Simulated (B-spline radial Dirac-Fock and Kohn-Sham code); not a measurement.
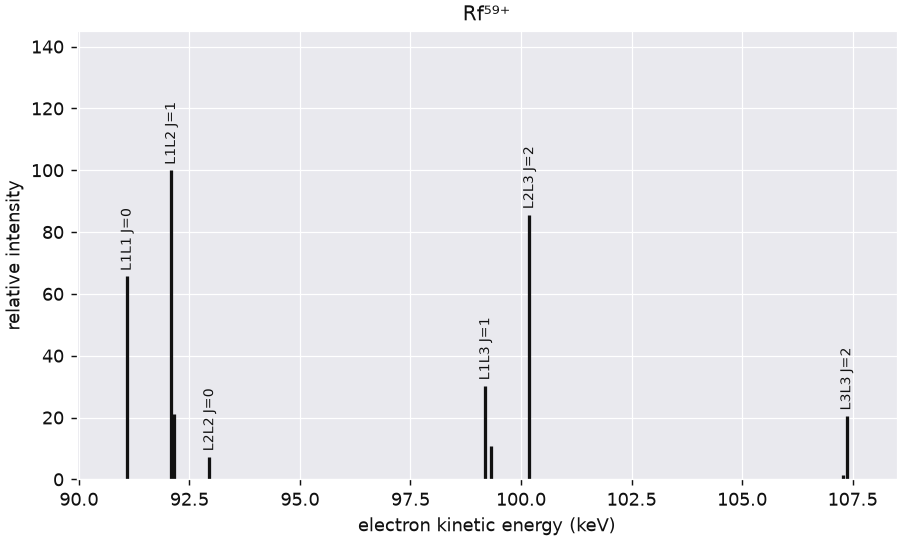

The Auger multiplet of a K hole with both final holes in L123, lines labelled by the leading pair of holes and J, as sticks. Kinetic energies count from the vacuum level; very weak lines are left out. Lines are named by their largest jj component, which in light atoms can differ from the customary names. System: the ion Rf⁵⁹⁺ ([Kr] 4d9). Method: Dirac–Fock ΔSCF energies in intermediate coupling of the two holes, Coulomb rates, valence shells as spectators (computed with a B-spline radial atomic code). The Auger rates hold no Breit term, so K-L1L2 is up to 30 % low in heavy atoms.

> How wide is the K level from this decay?

1.59 eV from this multiplet.
